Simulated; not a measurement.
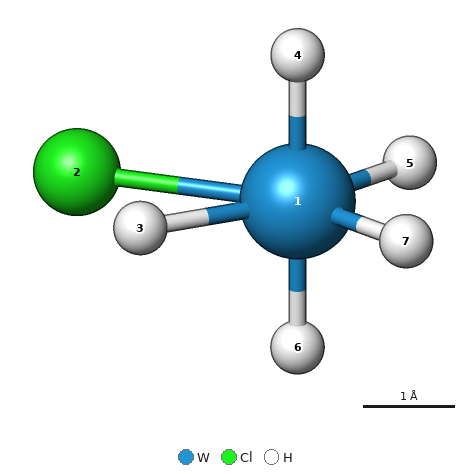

*The structure as given in the input (ball-and-stick view, seen at a tilt; atoms are numbered from 1 in the order of the input). Sticks mark near contacts.*

**Geometry relaxation of WH5Cl**

WH5Cl, computed with RKS B3LYP-D4/def2-SVP.

The input holds or restrains some coordinates. It belongs to a series of runs on one base structure; here: pulled along the bonds that form and break, towards end A. Figures and captions count atoms from 1; the log counts them from 0 in places.

**Input**
```yaml
crystal:
  periodic: [false, false, false]
  atoms:
    - { symbol: W, position_ang: [0.0, 0.0, 0.0] }
    - { symbol: Cl, position_ang: [1.1194, 0.0, 2.3356] }
    - { symbol: H, position_ang: [1.8219, 0.0, 0.6057] }
    - { symbol: H, position_ang: [0.0, 1.72, 0.0] }
    - { symbol: H, position_ang: [-1.72, 0.0, 0.0] }
    - { symbol: H, position_ang: [0.0, -1.72, 0.0] }
    - { symbol: H, position_ang: [0.0, 0.0, -1.72] }
basis:
  gaussian: { orbitals: def2-SVP }
hamiltonian:
  xc: b3lyp
  dispersion: d4
relax:
  f_tol: 0.15
  max_steps: 25
  restrain:
    - { distance: [1, 2], at: 2.57, k: 30.0 }
    - { distance: [0, 1], at: 2.39, k: 30.0 }
    - { distance: [0, 2], at: 1.72, k: 30.0 }
output:
  orbitals: {}
```

Launched with:
```bash
dft run input.yaml --threads 1 --pin off --max-ram 2048MiB --backend cpu --events-out ev --progress --plain --runs-dir out
```

**What the program printed**
```
The last accepted step is kept in [file] (removed where the run ends without a failure and the disk answers)
Engine: dft, aarch64-unknown-linux-gnu
Functional definition: B3LYP
  parameter a0 = 0.2
  parameter ax = 0.72
  parameter ac = 0.81
  exchange = (1 - a0 - ax)*slater_x + ax*b88_x + a0*exact_x
  correlation = (1 - ac)*vwn_rpa_c + ac*lyp_c
804 factors; integrals over basis functions are off by at most 2.6e-4 eV
mean field evaluation 1: about -14415.6840 eV, gradient 2.5e1 eV
mean field evaluation 2: about -14402.2006 eV, gradient 6.3e1 eV
mean field evaluation 4: about -14416.9729 eV, gradient 1.8e1 eV
mean field evaluation 8: about -14417.6319 eV, gradient 1.3e1 eV
mean field evaluation 16: about -14419.1604 eV, gradient 2.6e-4 eV
mean field evaluation 32: about -14406.0595 eV, gradient 3.6e1 eV
mean field evaluation 64: about -14416.6361 eV, gradient 1.1e1 eV
mean field evaluation 96: about -14418.3279 eV, gradient 7.2e-5 eV
mean field evaluation 128: about -14418.3277 eV, gradient 1.1e-1 eV
mean field evaluation 160: about -14419.0636 eV, gradient 6.9e-1 eV
mean field -14419.16041605 eV, -529.8943716319 hartree, gradient 1.4e-5 eV, S^2 0.000000; 3 other end points of the search recorded, 0 dependent functions left out
the calculation of the forces begins
reference -14419.16070020 eV, -529.8943820741 hartree; 18, 18 occupied and 57, 57 virtual orbitals, 804 factors
WARN: the results are in doubt because the forces break the atoms' symmetry
relax step   1: F+E_penalty+E_count = -14419.39395084 eV  Δ(F+E_penalty+E_count) = +0.000e0 eV  max|allowed force component| = 3.750e0 eV/Å  E_restraint = 8.61069463 eV  max|allowed force component, restraints' pulls added| = 2.160e1 eV/Å  Δτ_max = 0.0000 Å  (682 SCF iters, accepted)
  distance Cl 1 - H 2 = 1.8671 Å
  distance W 0 - Cl 1 = 2.5900 Å
  distance W 0 - H 2 = 1.9199 Å
these checks for a lower state are left out or cut short: starts, cluster_reference, orbital_swaps, neighbouring_geometries, increment
804 factors; integrals over basis functions are off by at most 3.6e-4 eV
mean field -14420.54309519 eV, -529.9451841532 hartree, gradient 2.0e-5 eV, S^2 0.000000; 0 other end points of the search recorded, 0 dependent functions left out
[... from here on the field's lines of each further geometry are left out, up to the last ...]
relax step   2: F+E_penalty+E_count = -14420.77502685 eV  Δ(F+E_penalty+E_count) = -1.381e0 eV  max|allowed force component| = 6.344e0 eV/Å  E_restraint = 2.53501152 eV  max|allowed force component, restraints' pulls added| = 1.270e1 eV/Å  Δτ_max = 0.1949 Å  (57 SCF iters, accepted)
relax step   3: F+E_penalty+E_count = -14422.67004751 eV  Δ(F+E_penalty+E_count) = -1.895e0 eV  max|allowed force component| = 3.778e0 eV/Å  E_restraint = 0.26420836 eV  max|allowed force component, restraints' pulls added| = 4.503e0 eV/Å  Δτ_max = 0.1945 Å  (49 SCF iters, accepted)
relax step   4: F+E_penalty+E_count = -14424.12191500 eV  Δ(F+E_penalty+E_count) = -1.452e0 eV  max|allowed force component| = 1.914e0 eV/Å  E_restraint = 0.11457325 eV  max|allowed force component, restraints' pulls added| = 2.506e0 eV/Å  Δτ_max = 0.1949 Å  (41 SCF iters, accepted)
relax step   5: F+E_penalty+E_count = -14424.94284790 eV  Δ(F+E_penalty+E_count) = -8.209e-1 eV  max|allowed force component| = 1.370e0 eV/Å  E_restraint = 0.04533702 eV  max|allowed force component, restraints' pulls added| = 9.820e-1 eV/Å  Δτ_max = 0.1950 Å  (39 SCF iters, accepted)
relax step   6: F+E_penalty+E_count = -14425.42763988 eV  Δ(F+E_penalty+E_count) = -4.848e-1 eV  max|allowed force component| = 8.664e-1 eV/Å  E_restraint = 0.03765152 eV  max|allowed force component, restraints' pulls added| = 1.116e0 eV/Å  Δτ_max = 0.1974 Å  (37 SCF iters, accepted)
relax step   7: F+E_penalty+E_count = -14425.60440344 eV  Δ(F+E_penalty+E_count) = -1.768e-1 eV  max|allowed force component| = 1.108e0 eV/Å  E_restraint = 0.02753107 eV  max|allowed force component, restraints' pulls added| = 9.326e-1 eV/Å  Δτ_max = 0.1997 Å  (32 SCF iters, accepted)
relax step   8: F+E_penalty+E_count = -14425.78551307 eV  Δ(F+E_penalty+E_count) = -1.811e-1 eV  max|allowed force component| = 1.316e0 eV/Å  E_restraint = 0.02385932 eV  max|allowed force component, restraints' pulls added| = 5.757e-1 eV/Å  Δτ_max = 0.1997 Å  (32 SCF iters, accepted)
relax step   9: F+E_penalty+E_count = -14425.92545876 eV  Δ(F+E_penalty+E_count) = -1.399e-1 eV  max|allowed force component| = 1.298e0 eV/Å  E_restraint = 0.02809632 eV  max|allowed force component, restraints' pulls added| = 8.772e-1 eV/Å  Δτ_max = 0.1949 Å  (32 SCF iters, accepted)
relax step  10: F+E_penalty+E_count = -14426.08735797 eV  Δ(F+E_penalty+E_count) = -1.619e-1 eV  max|allowed force component| = 9.564e-1 eV/Å  E_restraint = 0.03474301 eV  max|allowed force component, restraints' pulls added| = 1.853e-1 eV/Å  Δτ_max = 0.1985 Å  (37 SCF iters, accepted)
the calculation of the forces begins
reference -14425.86218396 eV, -530.1406570601 hartree; 18, 18 occupied and 57, 57 virtual orbitals, 804 factors
relax step  11: F+E_penalty+E_count = -14426.09878027 eV  Δ(F+E_penalty+E_count) = -1.142e-2 eV  max|allowed force component| = 1.215e0 eV/Å  E_restraint = 0.03639097 eV  max|allowed force component, restraints' pulls added| = 9.672e-2 eV/Å  Δτ_max = 0.0548 Å  (30 SCF iters, accepted)
  distance Cl 1 - H 2 = 2.5804 Å
  distance W 0 - Cl 1 = 2.3489 Å
  distance W 0 - H 2 = 1.6950 Å
804 factors; integrals over basis functions are off by at most 6.7e-4 eV
mean field evaluation 256: about -14425.8352 eV, gradient 1.1e-1 eV
```

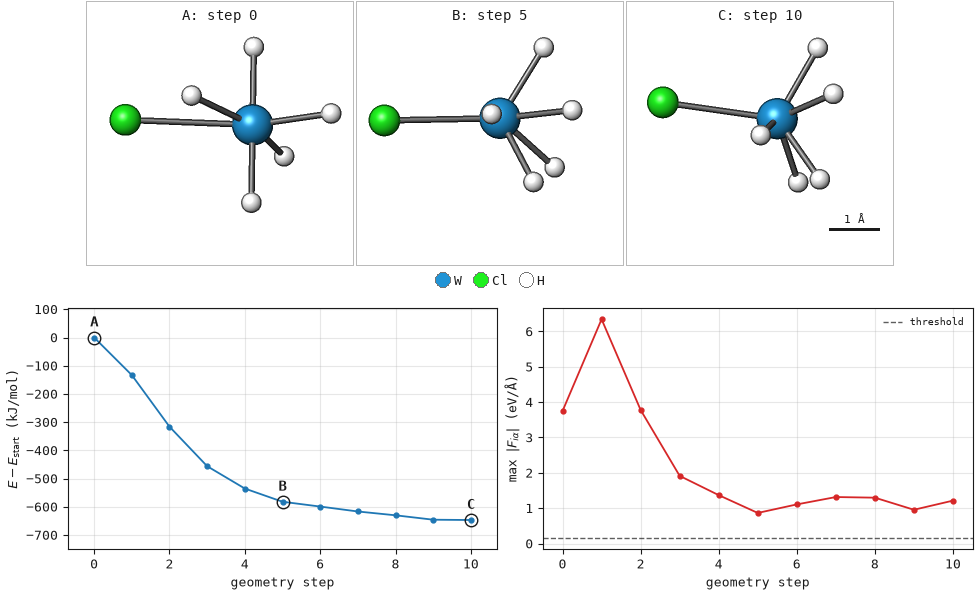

*Frames of the restrained relaxation (ball-and-stick view, seen at a tilt) above the curves, on which the letters mark them (the first geometry is step 0 here and step 1 in the log).*

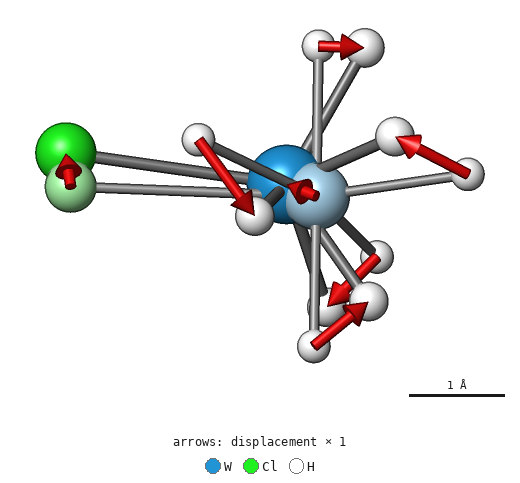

*Start (faint) and end (solid) with the displacements as red arrows, at true length (ball-and-stick view, seen at a tilt). The two geometries are laid on each other by the best rigid fit.*

The atom that moves furthest after the best rigid fit is H3 (1.00 Å). Largest moves by element: H 1.00 Å, Cl 0.43 Å, W 0.41 Å. Among the contacts that change: W1–Cl2 2.590 → 2.349 Å, W1–H3 1.920 → 1.695 Å, W1–H6 1.720 → 1.674 Å, W1–H7 1.720 → 1.675 Å. Among the angles that change: H4–W1–H6 180.0° → 118.1°, H3–W1–H7 108.4° → 63.4°, H3–W1–H5 161.6° → 118.4°. After 10 geometry steps the energy has fallen by 646.9 kJ/mol. The largest force component goes from 3.8 to 1.2 eV/Å. (Atoms are counted from 1 in the order of the input.)

```
mean field -14425.86190814 eV, -530.1406469238 hartree, gradient 2.6e-5 eV, S^2 0.000000; 1 other end points of the search recorded, 0 dependent functions left out
the calculation of the forces begins
reference -14425.86218396 eV, -530.1406570601 hartree; 18, 18 occupied and 57, 57 virtual orbitals, 804 factors
Total energy: -14426.09905609 eV, -530.1493619502 hartree
Atom 0 at    -0.037538     0.181703     0.361751 Å, force     1.214656    -0.363456     0.900925 eV/Å
Atom 1 at     0.995029     0.248452     2.470434 Å, force    -0.577843     0.081187    -0.777755 eV/Å
Atom 2 at     1.367436    -0.733311     0.113368 Å, force    -0.548949     0.297576    -0.170065 eV/Å
Atom 3 at    -0.140182     1.727579    -0.342499 Å, force    -0.028449     0.011282     0.014594 eV/Å
Atom 4 at    -1.531868    -0.625105     0.388010 Å, force    -0.066201    -0.008391     0.031933 eV/Å
Atom 5 at    -0.148213    -1.151550    -0.645182 Å, force    -0.009900     0.011990    -0.014203 eV/Å
Atom 6 at     0.716636     0.352232    -1.124582 Å, force     0.016686    -0.030188     0.014572 eV/Å
Dipole moment:    -0.218174     0.121218    -0.011914 e Å
```

**Trajectory as extended XYZ (Å, eV, eV/Å), 11 frames, from step=1 to step=11**
```
7
Properties=species:S:1:pos:R:3:forces:R:3 step=1 energy=-14419.39395
W     0.0000    0.0000    0.0000    1.8039   3.7501   2.9496
Cl    1.1194    0.0000    2.3356   -0.7127   0.3935  -1.0565
H     1.8219    0.0000    0.6057   -0.1078  -2.0652  -0.1678
H     0.0000    1.7200    0.0000   -0.4269   1.6218  -1.1706
H    -1.7200    0.0000    0.0000   -0.5104  -2.0803   0.6698
H     0.0000   -1.7200    0.0000   -0.5756  -1.3143  -1.2833
H     0.0000    0.0000   -1.7200    0.5294  -0.3056   0.0589
7
Properties=species:S:1:pos:R:3:forces:R:3 step=2 energy=-14420.77503
W     0.0758    0.0533    0.1009    1.5858   2.1601   6.3442
Cl    1.0096    0.0074    2.4359   -1.1777   0.2440  -2.0575
H     1.8589   -0.0377    0.4181    0.4564  -1.9599  -1.6968
H    -0.0067    1.7534   -0.0201   -1.1076   1.0689  -1.8109
H    -1.7179   -0.0376    0.0138    0.1452  -1.6438  -0.3594
H    -0.0093   -1.7340   -0.0220   -0.8511   0.1514  -1.5928
H     0.0109   -0.0049   -1.7053    0.9490  -0.0208   1.1733
7
Properties=species:S:1:pos:R:3:forces:R:3 step=3 energy=-14422.67005
W     0.1262    0.0844    0.2862   -0.1063   0.1970   3.7785
Cl    0.9356    0.0221    2.5016   -0.5029   0.0834  -1.3875
H     1.9097   -0.0914    0.2420   -0.3314  -0.9867  -1.6183
H    -0.0484    1.7666   -0.0778   -0.6691  -0.1167  -1.2882
H    -1.7073   -0.0719   -0.0134    1.2162  -0.6948  -0.6866
H    -0.0372   -1.7113   -0.0701   -0.3654   1.3549  -0.8580
H     0.0427    0.0014   -1.6471    0.7589   0.1630   2.0601
7
Properties=species:S:1:pos:R:3:forces:R:3 step=4 energy=-14424.12191
W     0.0951    0.0940    0.4215   -0.1805   0.2171   0.9056
Cl    0.9820    0.0275    2.5679   -0.2550   0.0243  -0.5004
H     1.8199   -0.1560    0.1160   -0.7951  -0.5772  -1.0044
H    -0.0986    1.7223   -0.1842   -0.1511  -0.6613  -0.6127
H    -1.6194   -0.1131   -0.0987    1.0306  -0.4729  -0.3204
H    -0.0605   -1.5972   -0.1383   -0.0176   1.3266  -0.3821
H     0.1028    0.0225   -1.4629    0.3687   0.1434   1.9143
7
Properties=species:S:1:pos:R:3:forces:R:3 step=5 energy=-14424.94285
W     0.0616    0.1404    0.4531   -0.0694   0.2809   1.3698
Cl    1.0377    0.0225    2.5894   -0.3380   0.0411  -0.4826
H     1.6984   -0.2347    0.0781   -0.5912  -0.5716  -0.7792
H    -0.1144    1.6899   -0.2805    0.0753  -0.3650  -0.4354
H    -1.5415   -0.2004   -0.1352    0.4396  -0.5131  -0.0972
H    -0.0677   -1.4582   -0.2096    0.2024   0.9820  -0.2029
H     0.1471    0.0405   -1.2739    0.2812   0.1457   0.6276
7
Properties=species:S:1:pos:R:3:forces:R:3 step=6 energy=-14425.42764
W    -0.0071    0.2136    0.5019    0.6701  -0.3279   0.2037
Cl    1.0727    0.0126    2.5949   -0.4887   0.1074  -0.4382
H     1.5507   -0.3634    0.0540   -0.8664   0.0296  -0.1750
H    -0.0681    1.6795   -0.3924    0.2352  -0.1393   0.0379
H    -1.5130   -0.3527   -0.1111    0.1260  -0.3290   0.3990
H    -0.0035   -1.2889   -0.2703    0.1042   0.5469   0.0667
H     0.1896    0.0993   -1.1557    0.2197   0.1123  -0.0942
7
Properties=species:S:1:pos:R:3:forces:R:3 step=7 energy=-14425.60440
W    -0.0615    0.2467    0.4916    1.1076  -0.4649   0.1132
Cl    1.0435    0.0309    2.5681   -0.5602   0.1363  -0.5334
H     1.4602   -0.3949    0.0355   -0.7987   0.2009   0.0572
H     0.0597    1.6995   -0.4153    0.0106  -0.0734   0.2063
H    -1.5115   -0.5228   -0.0065    0.0161  -0.0816   0.4182
H    -0.0033   -1.2123   -0.3126    0.0119   0.2117   0.0501
H     0.2343    0.1530   -1.1395    0.2127   0.0711  -0.3116
7
Properties=species:S:1:pos:R:3:forces:R:3 step=8 energy=-14425.78551
W    -0.0575    0.2425    0.4496    1.3160  -0.6560   0.1288
Cl    1.0175    0.0767    2.5430   -0.5799   0.2454  -0.6302
H     1.4222   -0.5009    0.0525   -0.7350   0.1125   0.1381
H    -0.0060    1.7066   -0.4214   -0.1316   0.1440   0.2054
H    -1.5303   -0.5696    0.1467   -0.0196  -0.0580   0.3838
H    -0.0425   -1.1863   -0.4005   -0.0766   0.1119  -0.0793
H     0.4179    0.2310   -1.1487    0.2267   0.1002  -0.1466
7
Properties=species:S:1:pos:R:3:forces:R:3 step=9 energy=-14425.92546
W    -0.0631    0.2517    0.4034    1.2982  -1.2272   0.0971
Cl    0.9759    0.1297    2.5091   -0.5617   0.2890  -0.7150
H     1.3720   -0.5998    0.0750   -0.6803   0.2943   0.1188
H    -0.0022    1.7575   -0.4009   -0.3013   0.0440   0.1460
H    -1.5335   -0.6786    0.3082    0.3375   0.5030   0.2190
H    -0.0780   -1.1379   -0.4968   -0.1441  -0.0586  -0.1625
H     0.5501    0.2774   -1.1767    0.0518   0.1555   0.2966
7
Properties=species:S:1:pos:R:3:forces:R:3 step=10 energy=-14426.08736
W    -0.0218    0.1948    0.3536    0.9290  -0.4998   0.9564
Cl    0.9702    0.2372    2.4836   -0.5201   0.1070  -0.8344
H     1.3766   -0.7371    0.1287   -0.5089   0.3336  -0.2577
H    -0.1431    1.7392   -0.3577    0.0210  -0.0093   0.0211
H    -1.4962   -0.6534    0.4186   -0.0441   0.1498   0.0197
H    -0.1918   -1.1259   -0.6590    0.1451  -0.0382  -0.0256
H     0.7273    0.3452   -1.1466   -0.0220  -0.0432   0.1206
7
Properties=species:S:1:pos:R:3:forces:R:3 step=11 energy=-14426.09878
W    -0.0375    0.1817    0.3618    1.2147  -0.3635   0.9009
Cl    0.9950    0.2485    2.4704   -0.5778   0.0812  -0.7778
H     1.3674   -0.7333    0.1134   -0.5489   0.2976  -0.1701
H    -0.1402    1.7276   -0.3425   -0.0284   0.0113   0.0146
H    -1.5319   -0.6251    0.3880   -0.0662  -0.0084   0.0319
H    -0.1482   -1.1516   -0.6452   -0.0099   0.0120  -0.0142
H     0.7166    0.3522   -1.1246    0.0167  -0.0302   0.0146
```

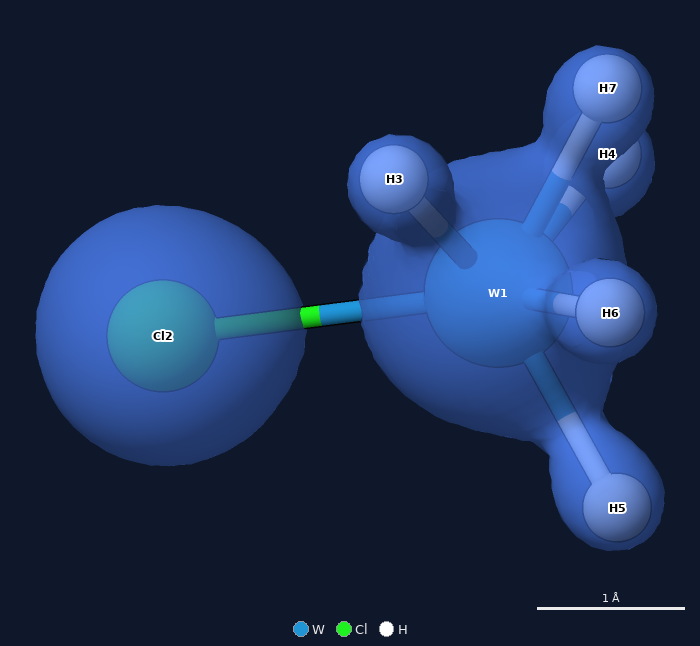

*Isosurface of the total electron density at 0.8 e/Å³ (blue), seen at a tilt.*

At this value the surface falls into two separate pieces. It is pinched off along the W–Cl (2.35 Å) contacts. On the grid the lowest density along these lines, outside the cores, is 0.59 e/Å³ (W–Cl, 2.35 Å) and 0.98 e/Å³ (W–H, 1.67 Å).

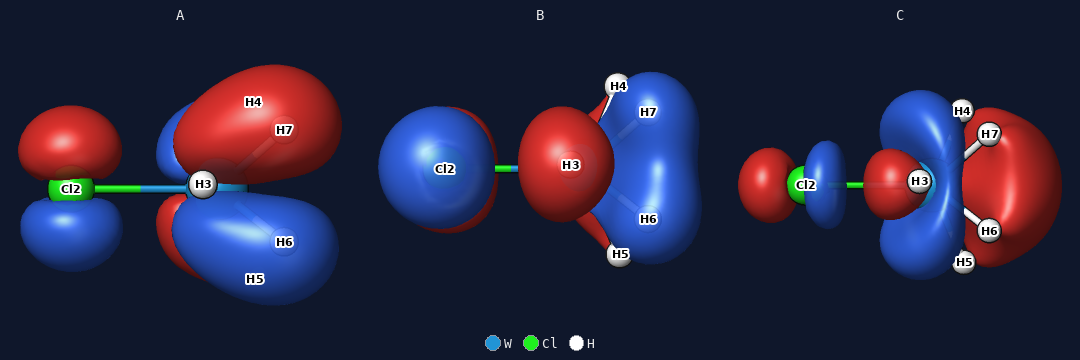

*Three frontier orbitals at ±0.1 Å⁻³ᐟ² (blue and red are the two phases).*

A is the HOMO−1 (−8.72 eV). Its weight (Hirshfeld) is mainly on W1 (45 %), H6 (15 %), H7 (15 %) and Cl2 (15 %). B is the HOMO (−8.14 eV). Its weight (Hirshfeld) is mainly on Cl2 (35 %), W1 (35 %) and H3 (10 %). C is the LUMO (−3.51 eV). Its weight (Hirshfeld) is mainly on W1 (70 %) and Cl2 (10 %). The HOMO–LUMO gap is 4.63 eV between the orbital energies.

**Key numbers**

```json
{"quantity": "outcome", "value": "converged under the restraints of the input"}
{"quantity": "total energy", "value": "−14426.0991 eV"}
{"quantity": "mean-field energy", "value": "−14425.8622 eV"}
{"quantity": "largest force (length of the vector) at the end, held atoms and coordinates included", "value": "1.555 eV/Å"}
{"quantity": "hardware", "value": "1 thread of Arm Neoverse V1, 24 GiB of memory available, shared host"}
{"quantity": "wall time", "value": "70 s"}
{"quantity": "peak memory", "value": "0.17 GiB"}
```
